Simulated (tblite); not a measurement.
Geometry relaxation, with input and output: C$_{4}$H$_{7}$NOSi (part 1 of 3)

The run: geometry relaxation of C$_{4}$H$_{7}$NOSi. Method and program: GFN2-xTB geometry optimisation, gas phase (tblite 0.8.0).

It belongs to a series of runs on one base structure; here: H on Si replaced by CH2CN.

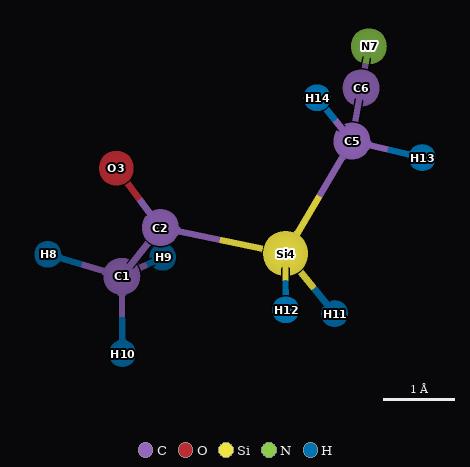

The starting structure (ball-and-stick view, seen at a tilt; atoms are numbered from 1 in the order of the input).

Input
```
{"job": {"kind": "relax", "xc": "GFN2-xTB", "basis": "xTB"}, "charge": 0, "multiplicity": 1}
C     -1.977100     0.907400     0.675200
C     -0.912900    -0.110600     0.844500
O     -0.525000    -0.553100     1.939500
Si    -0.036900    -0.784100    -0.681400
C      1.809200    -0.711400    -0.452700
C      2.260900     0.675100    -0.329200
N      2.617400     1.781000    -0.241100
H     -2.396700     1.174000     1.658000
H     -1.567800     1.812800     0.225000
H     -2.794200     0.508900     0.057400
H     -0.443400    -0.034900    -1.891700
H     -0.441200    -2.205900    -0.932900
H      2.293900    -1.173500    -1.312900
H      2.113100    -1.286000     0.419900
```

The first line tells a small driver script what to run in tblite; the rest is the geometry in Å.

Command:
```bash
OMP_NUM_THREADS=1 python <driver script> task.json out
```

The program's output
```
step      E/eV     max force
  0    -565.24506    2.729
  1    -565.22606    6.887
  2    -565.36504    2.142
  3    -565.37204    2.252
  4    -565.41556    0.352
  5    -565.42291    0.203
  6    -565.43217    0.394
  7    -565.43596    0.221
  8    -565.43724    0.106
  9    -565.43831    0.128
 10    -565.43924    0.146
 11    -565.43994    0.097
 12    -565.44045    0.060
 13    -565.44086    0.096
 14    -565.44116    0.081
 15    -565.44136    0.033
 16    -565.44153    0.033
 17    -565.44172    0.069
 18    -565.44191    0.072
 19    -565.44204    0.038
 20    -565.44212    0.021
 21    -565.44220    0.044
 22    -565.44233    0.071
 23    -565.44251    0.076
 24    -565.44269    0.049
 25    -565.44282    0.038
 26    -565.44293    0.035
 27    -565.44307    0.058
 28    -565.44329    0.069
 29    -565.44358    0.066
 30    -565.44391    0.058
 31    -565.44424    0.061
 32    -565.44457    0.060
 33    -565.44486    0.045
 34    -565.44507    0.036
 35    -565.44519    0.027
 36    -565.44526    0.026
 37    -565.44534    0.024
 38    -565.44543    0.027
 39    -565.44550    0.026
 40    -565.44556    0.028
 41    -565.44561    0.022
 42    -565.44566    0.021
 43    -565.44571    0.026
 44    -565.44575    0.025
 45    -565.44579    0.022
 46    -565.44584    0.028
 47    -565.44592    0.040
 48    -565.44605    0.049
 49    -565.44622    0.053
 50    -565.44640    0.042
 51    -565.44657    0.036
 52    -565.44674    0.045
 53    -565.44695    0.056
 54    -565.44726    0.068
 55    -565.44768    0.071
 56    -565.44817    0.084
 57    -565.44861    0.071
 58    -565.44894    0.053
 59    -565.44912    0.085
 60    -565.44924    0.096
 61    -565.44948    0.043
 62    -565.44959    0.032
 63    -565.44974    0.034
 64    -565.44988    0.035
 65    -565.45011    0.071
 66    -565.45037    0.078
 67    -565.45074    0.076
 68    -565.45117    0.082
 69    -565.45165    0.054
 70    -565.45193    0.100
 71    -565.45196    0.177
 72    -565.45234    0.030
 73    -565.45246    0.029
 74    -565.45265    0.059
 75    -565.45277    0.056
 76    -565.45291    0.051
 77    -565.45305    0.031
 78    -565.45329    0.043
 79    -565.45353    0.073
 80    -565.45381    0.096
 81    -565.45405    0.044
 82    -565.45422    0.039
 83    -565.45440    0.029
 84    -565.45450    0.028
 85    -565.45479    0.035
 86    -565.45513    0.042
 87    -565.45573    0.108
 88    -565.45657    0.140
 89    -565.45431    0.540
 90    -565.45796    0.080
 91    -565.45869    0.092
 92    -565.45171    0.787
 93    -565.45975    0.076
 94    -565.46037    0.047
 95    -565.45266    0.825
 96    -565.46134    0.052
 97    -565.46200    0.050
 98    -565.45279    0.863
 99    -565.46308    0.049
100    -565.46380    0.047
101    -565.45976    0.662
102    -565.46536    0.048
103    -565.46617    0.049
104    -565.46569    0.361
105    -565.46809    0.160
106    -565.46868    0.075
107    -565.46981    0.053
108    -565.47019    0.040
109    -565.47037    0.060
110    -565.47050    0.043
111    -565.47076    0.040
112    -565.47112    0.038
113    -565.47136    0.047
114    -565.47155    0.052
115    -565.47169    0.045
116    -565.47182    0.026
117    -565.47191    0.028
118    -565.47199    0.025
119    -565.47208    0.033
120    -565.47220    0.039
121    -565.47233    0.033
122    -565.47247    0.030
123    -565.47259    0.038
124    -565.47270    0.043
125    -565.47279    0.037
126    -565.47287    0.031
127    -565.47295    0.033
128    -565.47303    0.029
129    -565.47311    0.023
130    -565.47317    0.021
131    -565.47321    0.025
132    -565.47326    0.031
133    -565.47330    0.032
134    -565.47334    0.025
135    -565.47337    0.017
136    -565.47341    0.014
137    -565.47348    0.034
138    -565.47358    0.057
139    -565.47373    0.065
140    -565.47389    0.049
141    -565.47400    0.019
142    -565.47407    0.017
143    -565.47411    0.034
144    -565.47415    0.031
145    -565.47418    0.035
146    -565.47422    0.027
147    -565.47427    0.029
148    -565.47431    0.047
149    -565.47435    0.037
150    -565.47439    0.030
151    -565.47442    0.006
```

Trajectory as extended XYZ (Å, eV, eV/Å), 34 of the 152 frames kept, from step=0 to step=151
```
14
Properties=species:S:1:pos:R:3:forces:R:3 step=0 energy=-565.24506
C    -1.9771    0.9074    0.6752   -0.7130   0.2140   0.7680
C    -0.9129   -0.1106    0.8445    0.8710  -0.7580   1.9280
O    -0.5250   -0.5531    1.9395   -0.8900   0.8860  -1.6650
Si   -0.0369   -0.7841   -0.6814   -1.0850  -0.7530  -1.3120
C     1.8092   -0.7114   -0.4527    1.1400   0.9230   0.1100
C     2.2609    0.6751   -0.3292    0.6620   1.3770   0.1540
N     2.6174    1.7810   -0.2411   -0.8970  -2.5690  -0.2090
H    -2.3967    1.1740    1.6580    0.0880  -0.0230  -0.2580
H    -1.5678    1.8128    0.2250   -0.0320  -0.2170  -0.1310
H    -2.7942    0.5089    0.0574    0.4160   0.1600   0.0190
H    -0.4434   -0.0349   -1.8917    0.0750   0.0040   0.2230
H    -0.4412   -2.2059   -0.9329    0.1820   0.4660   0.2400
H     2.2939   -1.1735   -1.3129    0.1160   0.1430  -0.0760
H     2.1131   -1.2860    0.4199    0.0670   0.1490   0.2100
14
Properties=species:S:1:pos:R:3:forces:R:3 step=5 energy=-565.42291
C    -1.9881    0.9109    0.6961    0.0090  -0.0120   0.0970
C    -0.9041   -0.1165    0.8589   -0.0650   0.0480  -0.1690
O    -0.5425   -0.5379    1.9318   -0.0310   0.0130   0.1800
Si   -0.0610   -0.8044   -0.7227   -0.0170   0.0140  -0.1100
C     1.8299   -0.6961   -0.4530   -0.0570  -0.1060  -0.0570
C     2.2697    0.6609   -0.3281    0.0400  -0.1520  -0.0040
N     2.6037    1.7524   -0.2433   -0.0560  -0.0650   0.0020
H    -2.4015    1.1788    1.6627   -0.0700   0.0630   0.1020
H    -1.5710    1.7990    0.2214   -0.0100  -0.0900  -0.0200
H    -2.7771    0.5145    0.0571    0.1070   0.0200  -0.0110
H    -0.4444   -0.0271   -1.8924   -0.0530   0.1480  -0.1180
H    -0.4357   -2.1993   -0.9230    0.0150  -0.1210   0.0720
H     2.3051   -1.1629   -1.3162    0.1750   0.0980  -0.0340
H     2.1162   -1.2729    0.4286    0.0130   0.1440   0.0720
14
Properties=species:S:1:pos:R:3:forces:R:3 step=9 energy=-565.43831
C    -1.9894    0.9115    0.7075   -0.0070   0.0100  -0.0190
C    -0.9074   -0.1163    0.8579    0.0390  -0.0420   0.1140
O    -0.5499   -0.5324    1.9377   -0.0020   0.0020  -0.1120
Si   -0.0678   -0.8043   -0.7397   -0.0160  -0.0030  -0.0040
C     1.8273   -0.7079   -0.4616    0.0080   0.0100  -0.0270
C     2.2715    0.6449   -0.3298   -0.0600   0.0260  -0.0270
N     2.5954    1.7389   -0.2426   -0.0020  -0.0140   0.0130
H    -2.4092    1.1863    1.6733    0.0090   0.0000  -0.0320
H    -1.5708    1.7893    0.2196    0.0230   0.0330   0.0190
H    -2.7652    0.5160    0.0557   -0.0360  -0.0140   0.0070
H    -0.4517   -0.0066   -1.9067   -0.0090   0.0140   0.0250
H    -0.4322   -2.2129   -0.9113    0.0200   0.0290   0.0340
H     2.3327   -1.1522   -1.3202    0.0750  -0.0390   0.0220
H     2.1160   -1.2548    0.4382   -0.0390  -0.0130  -0.0120
14
Properties=species:S:1:pos:R:3:forces:R:3 step=14 energy=-565.44116
C    -1.9886    0.9119    0.7060    0.0100  -0.0030   0.0060
C    -0.9054   -0.1179    0.8581   -0.0180   0.0290  -0.0740
O    -0.5464   -0.5379    1.9332    0.0200  -0.0270   0.0410
Si   -0.0690   -0.8027   -0.7443    0.0160   0.0120   0.0040
C     1.8268   -0.7105   -0.4707    0.0130   0.0000   0.0030
C     2.2597    0.6452   -0.3367    0.0260  -0.0050   0.0030
N     2.5910    1.7359   -0.2392   -0.0280   0.0240  -0.0020
H    -2.4101    1.1890    1.6696    0.0080  -0.0080   0.0100
H    -1.5664    1.7924    0.2240   -0.0040  -0.0140  -0.0050
H    -2.7683    0.5149    0.0580    0.0200   0.0150  -0.0020
H    -0.4568    0.0020   -1.9032   -0.0170   0.0100  -0.0030
H    -0.4274   -2.2113   -0.8999   -0.0100  -0.0240   0.0030
H     2.3564   -1.1593   -1.3132   -0.0090  -0.0130   0.0080
H     2.1039   -1.2523    0.4360   -0.0280   0.0040   0.0080
14
Properties=species:S:1:pos:R:3:forces:R:3 step=18 energy=-565.44191
C    -1.9861    0.9117    0.7071   -0.0010   0.0100  -0.0080
C    -0.9034   -0.1174    0.8533    0.0210  -0.0280   0.0630
O    -0.5445   -0.5418    1.9286   -0.0040   0.0070  -0.0520
Si   -0.0664   -0.8019   -0.7474   -0.0200  -0.0080  -0.0150
C     1.8291   -0.7101   -0.4726   -0.0040  -0.0010   0.0110
C     2.2624    0.6455   -0.3381   -0.0050   0.0090   0.0040
N     2.5818    1.7398   -0.2387   -0.0130  -0.0020  -0.0060
H    -2.4079    1.1877    1.6710    0.0200  -0.0130   0.0070
H    -1.5654    1.7912    0.2240    0.0130   0.0220  -0.0040
H    -2.7653    0.5181    0.0578   -0.0090  -0.0080  -0.0110
H    -0.4625    0.0063   -1.9014   -0.0060  -0.0040  -0.0090
H    -0.4275   -2.2131   -0.8950    0.0060   0.0190  -0.0030
H     2.3620   -1.1656   -1.3088   -0.0030  -0.0060  -0.0020
H     2.0929   -1.2510    0.4380    0.0040   0.0020   0.0250
14
Properties=species:S:1:pos:R:3:forces:R:3 step=23 energy=-565.44251
C    -1.9817    0.9127    0.7055    0.0120  -0.0090   0.0110
C    -0.9001   -0.1198    0.8509   -0.0190   0.0350  -0.0650
O    -0.5403   -0.5475    1.9230    0.0090  -0.0140   0.0390
Si   -0.0675   -0.8004   -0.7531    0.0120   0.0130   0.0160
C     1.8278   -0.7108   -0.4693    0.0010   0.0010   0.0060
C     2.2595    0.6459   -0.3381   -0.0260  -0.0030  -0.0030
N     2.5703    1.7428   -0.2411    0.0000   0.0000  -0.0060
H    -2.3991    1.1829    1.6731    0.0000   0.0060  -0.0090
H    -1.5609    1.7951    0.2250   -0.0020  -0.0250   0.0160
H    -2.7630    0.5197    0.0562    0.0230   0.0140   0.0160
H    -0.4689    0.0074   -1.9047    0.0030  -0.0010  -0.0170
H    -0.4261   -2.2102   -0.8943   -0.0070  -0.0290  -0.0200
H     2.3632   -1.1711   -1.3020   -0.0020   0.0040   0.0200
H     2.0862   -1.2471    0.4466   -0.0040   0.0090  -0.0040
14
Properties=species:S:1:pos:R:3:forces:R:3 step=27 energy=-565.44307
C    -1.9747    0.9126    0.7066   -0.0100   0.0140   0.0070
C    -0.8963   -0.1202    0.8447    0.0140  -0.0250   0.0500
O    -0.5366   -0.5534    1.9162    0.0000   0.0060  -0.0330
Si   -0.0677   -0.7990   -0.7592   -0.0150  -0.0340  -0.0160
C     1.8245   -0.7115   -0.4641   -0.0070   0.0050  -0.0020
C     2.2500    0.6469   -0.3386    0.0030   0.0160  -0.0020
N     2.5570    1.7451   -0.2457    0.0000   0.0140  -0.0050
H    -2.3897    1.1795    1.6752   -0.0130   0.0110   0.0190
H    -1.5549    1.7957    0.2294    0.0180   0.0140  -0.0040
H    -2.7563    0.5240    0.0572   -0.0130  -0.0010  -0.0070
H    -0.4742    0.0071   -1.9120    0.0220  -0.0150   0.0060
H    -0.4255   -2.2108   -0.8987   -0.0040  -0.0010  -0.0200
H     2.3651   -1.1761   -1.2899    0.0140  -0.0030  -0.0010
H     2.0786   -1.2403    0.4567   -0.0100  -0.0020   0.0080
14
Properties=species:S:1:pos:R:3:forces:R:3 step=32 energy=-565.44457
C    -1.9596    0.9182    0.7142    0.0140  -0.0210  -0.0110
C    -0.8888   -0.1271    0.8358   -0.0420  -0.0100  -0.0420
O    -0.5209   -0.5709    1.8989    0.0150  -0.0090   0.0460
Si   -0.0741   -0.8110   -0.7767    0.0090   0.0170   0.0330
C     1.8135   -0.7091   -0.4510    0.0060   0.0020  -0.0060
C     2.2244    0.6564   -0.3414    0.0240  -0.0200  -0.0040
N     2.5235    1.7582   -0.2624   -0.0190  -0.0170  -0.0070
H    -2.3725    1.1787    1.6872    0.0210   0.0010  -0.0360
H    -1.5303    1.8012    0.2427   -0.0110  -0.0100   0.0230
H    -2.7434    0.5387    0.0605   -0.0040   0.0300   0.0160
H    -0.4714   -0.0044   -1.9310    0.0130   0.0000  -0.0030
H    -0.4289   -2.2210   -0.9283   -0.0060  -0.0160  -0.0030
H     2.3757   -1.1871   -1.2552    0.0010   0.0250   0.0030
H     2.0522   -1.2213    0.4845   -0.0200   0.0270  -0.0090
14
Properties=species:S:1:pos:R:3:forces:R:3 step=37 energy=-565.44534
C    -1.9505    0.9175    0.7163   -0.0100   0.0040  -0.0020
C    -0.8885   -0.1355    0.8306    0.0060  -0.0110   0.0080
O    -0.5135   -0.5794    1.8921   -0.0150   0.0020   0.0020
Si   -0.0765   -0.8168   -0.7829    0.0060  -0.0100  -0.0160
C     1.8087   -0.7079   -0.4459   -0.0060   0.0000  -0.0010
C     2.2148    0.6587   -0.3444   -0.0070   0.0040  -0.0040
N     2.5026    1.7638   -0.2723    0.0030   0.0080  -0.0040
H    -2.3593    1.1783    1.6894    0.0040  -0.0060   0.0230
H    -1.5175    1.8021    0.2531    0.0210   0.0000  -0.0090
H    -2.7402    0.5526    0.0633   -0.0190   0.0060  -0.0140
H    -0.4670   -0.0099   -1.9398    0.0070   0.0010   0.0090
H    -0.4310   -2.2274   -0.9426    0.0060   0.0090   0.0080
H     2.3832   -1.1896   -1.2381   -0.0020  -0.0030  -0.0040
H     2.0339   -1.2071    0.4990    0.0060  -0.0020   0.0030
14
Properties=species:S:1:pos:R:3:forces:R:3 step=41 energy=-565.44561
C    -1.9499    0.9168    0.7161    0.0060   0.0050   0.0030
C    -0.8899   -0.1395    0.8295   -0.0200   0.0000  -0.0080
O    -0.5160   -0.5813    1.8922   -0.0050  -0.0100  -0.0050
Si   -0.0761   -0.8197   -0.7848   -0.0060   0.0050   0.0120
C     1.8076   -0.7073   -0.4443    0.0020   0.0040   0.0010
C     2.2105    0.6608   -0.3464    0.0030   0.0010  -0.0010
N     2.4979    1.7662   -0.2769   -0.0040  -0.0010  -0.0060
H    -2.3531    1.1763    1.6927   -0.0040  -0.0030  -0.0070
H    -1.5092    1.7996    0.2555    0.0040  -0.0030  -0.0020
H    -2.7438    0.5605    0.0622    0.0120   0.0060   0.0100
H    -0.4626   -0.0111   -1.9410   -0.0010   0.0070  -0.0010
H    -0.4305   -2.2291   -0.9454    0.0030  -0.0090   0.0050
H     2.3840   -1.1899   -1.2350   -0.0020  -0.0020   0.0110
H     2.0305   -1.2029    0.5033    0.0120   0.0010  -0.0110
14
Properties=species:S:1:pos:R:3:forces:R:3 step=46 energy=-565.44584
C    -1.9460    0.9181    0.7172   -0.0030   0.0020  -0.0010
C    -0.8941   -0.1449    0.8262    0.0120  -0.0030  -0.0010
O    -0.5202   -0.5899    1.8875   -0.0080  -0.0240   0.0130
Si   -0.0781   -0.8222   -0.7866    0.0150  -0.0050  -0.0100
C     1.8055   -0.7057   -0.4416   -0.0010  -0.0030   0.0010
C     2.2053    0.6636   -0.3493    0.0000  -0.0030  -0.0030
N     2.4884    1.7704   -0.2845   -0.0010   0.0020  -0.0050
H    -2.3469    1.1744    1.6950   -0.0050   0.0180   0.0060
H    -1.4979    1.7979    0.2586   -0.0010   0.0130   0.0050
H    -2.7430    0.5708    0.0634   -0.0060  -0.0040  -0.0120
H    -0.4602   -0.0103   -1.9427   -0.0030  -0.0050   0.0060
H    -0.4283   -2.2331   -0.9470    0.0040   0.0020   0.0020
H     2.3861   -1.1926   -1.2261   -0.0050   0.0050  -0.0100
H     2.0288   -1.1971    0.5078    0.0010   0.0030   0.0080
14
Properties=species:S:1:pos:R:3:forces:R:3 step=50 energy=-565.44640
C    -1.9409    0.9214    0.7185    0.0030   0.0120   0.0070
C    -0.9031   -0.1575    0.8244   -0.0250  -0.0010  -0.0030
O    -0.5444   -0.6221    1.8826   -0.0190  -0.0040   0.0170
Si   -0.0784   -0.8288   -0.7863    0.0360   0.0130   0.0170
C     1.8050   -0.7028   -0.4364    0.0200   0.0020  -0.0070
C     2.2002    0.6692   -0.3572   -0.0160  -0.0040  -0.0020
N     2.4762    1.7785   -0.3038    0.0010  -0.0140  -0.0030
H    -2.3410    1.1823    1.6957    0.0030  -0.0060   0.0130
H    -1.4784    1.7977    0.2673    0.0010   0.0050  -0.0100
H    -2.7444    0.5921    0.0622    0.0300  -0.0100  -0.0040
H    -0.4542   -0.0092   -1.9387   -0.0090  -0.0180  -0.0040
H    -0.4190   -2.2420   -0.9446    0.0000   0.0050  -0.0080
H     2.3840   -1.1924   -1.2211    0.0010   0.0070  -0.0020
H     2.0377   -1.1869    0.5152   -0.0260   0.0120  -0.0120
14
Properties=species:S:1:pos:R:3:forces:R:3 step=55 energy=-565.44768
C    -1.9199    0.9329    0.7262    0.0150  -0.0130  -0.0130
C    -0.9230   -0.1849    0.8190    0.0510   0.0040   0.0490
O    -0.6001   -0.6922    1.8701   -0.0460   0.0140  -0.0120
Si   -0.0734   -0.8395   -0.7863   -0.0600  -0.0070  -0.0110
C     1.8050   -0.6962   -0.4264   -0.0390   0.0120  -0.0060
C     2.1763    0.6822   -0.3759    0.0440   0.0190  -0.0050
N     2.4365    1.7961   -0.3482   -0.0030   0.0120   0.0050
H    -2.3175    1.1915    1.7054    0.0070  -0.0120  -0.0110
H    -1.4300    1.8001    0.2861    0.0130  -0.0040   0.0070
H    -2.7266    0.6353    0.0595   -0.0100  -0.0030  -0.0020
H    -0.4490   -0.0201   -1.9393   -0.0060  -0.0170  -0.0040
H    -0.3997   -2.2554   -0.9520    0.0040   0.0100  -0.0030
H     2.3906   -1.1956   -1.1988    0.0220   0.0000   0.0100
H     2.0300   -1.1546    0.5384    0.0080  -0.0140  -0.0030
14
Properties=species:S:1:pos:R:3:forces:R:3 step=59 energy=-565.44912
C    -1.8931    0.9446    0.7327   -0.0110   0.0170   0.0000
C    -0.9501   -0.2177    0.8227   -0.0190   0.0050  -0.0490
O    -0.7034   -0.7802    1.8647    0.0250  -0.0380   0.0720
Si   -0.0765   -0.8517   -0.7770    0.0400  -0.0040  -0.0120
C     1.8022   -0.6824   -0.4185    0.0230   0.0090   0.0000
C     2.1622    0.7004   -0.4024   -0.0220  -0.0420   0.0060
N     2.4004    1.8192   -0.4046    0.0290   0.0560   0.0090
H    -2.2919    1.2018    1.7119    0.0040   0.0100  -0.0140
H    -1.3659    1.7964    0.3079    0.0270   0.0150   0.0110
H    -2.7056    0.6901    0.0554   -0.0140  -0.0160  -0.0120
H    -0.4420   -0.0377   -1.9346   -0.0370   0.0110  -0.0200
H    -0.3705   -2.2708   -0.9540   -0.0180  -0.0330   0.0050
H     2.3957   -1.1918   -1.1798   -0.0180   0.0040   0.0100
H     2.0381   -1.1206    0.5536   -0.0090   0.0060  -0.0070
14
Properties=species:S:1:pos:R:3:forces:R:3 step=64 energy=-565.44988
C    -1.8760    0.9491    0.7356    0.0060  -0.0060   0.0010
C    -0.9571   -0.2342    0.8190    0.0020  -0.0150  -0.0040
O    -0.7333   -0.8162    1.8566    0.0090   0.0060  -0.0250
Si   -0.0754   -0.8599   -0.7837   -0.0290  -0.0080   0.0000
C     1.7997   -0.6747   -0.4118   -0.0280  -0.0010  -0.0040
C     2.1476    0.7106   -0.4120    0.0020  -0.0070   0.0070
N     2.3758    1.8318   -0.4270    0.0210   0.0260   0.0090
H    -2.2738    1.2050    1.7152   -0.0030   0.0040   0.0010
H    -1.3305    1.7964    0.3236    0.0120  -0.0140  -0.0040
H    -2.6916    0.7128    0.0547    0.0060   0.0090  -0.0120
H    -0.4495   -0.0458   -1.9419   -0.0130  -0.0170   0.0240
H    -0.3638   -2.2823   -0.9611    0.0020   0.0100   0.0080
H     2.4019   -1.1943   -1.1574    0.0070   0.0070  -0.0210
H     2.0253   -1.0988    0.5681    0.0050   0.0060   0.0210
14
Properties=species:S:1:pos:R:3:forces:R:3 step=69 energy=-565.45165
C    -1.8408    0.9552    0.7388   -0.0090   0.0070   0.0030
C    -0.9936   -0.2803    0.8160    0.0200   0.0230   0.0450
O    -0.8390   -0.9035    1.8421    0.0130  -0.0220  -0.0160
Si   -0.0828   -0.8825   -0.7762    0.0230   0.0020   0.0220
C     1.7903   -0.6486   -0.4039    0.0140   0.0080   0.0000
C     2.1319    0.7401   -0.4317   -0.0230  -0.0090  -0.0110
N     2.3644    1.8603   -0.4707   -0.0070  -0.0440   0.0180
H    -2.2447    1.2203    1.7137    0.0040  -0.0130   0.0000
H    -1.2375    1.7745    0.3518   -0.0090  -0.0030  -0.0160
H    -2.6551    0.7735    0.0396    0.0090   0.0310  -0.0180
H    -0.4805   -0.0766   -1.9301   -0.0030   0.0040  -0.0120
H    -0.3410   -2.3085   -0.9542    0.0170  -0.0260   0.0020
H     2.3996   -1.1745   -1.1426   -0.0280   0.0280   0.0270
H     2.0281   -1.0496    0.5852   -0.0220   0.0130  -0.0420
```

Time and hardware: the GFN2-xTB geometry optimisation behind this (14 atoms in its input) needed 1.4 s (wall time) on one thread of Arm Neoverse N1, with a peak memory of 0.18 GiB. The host was shared, so the time is rough.
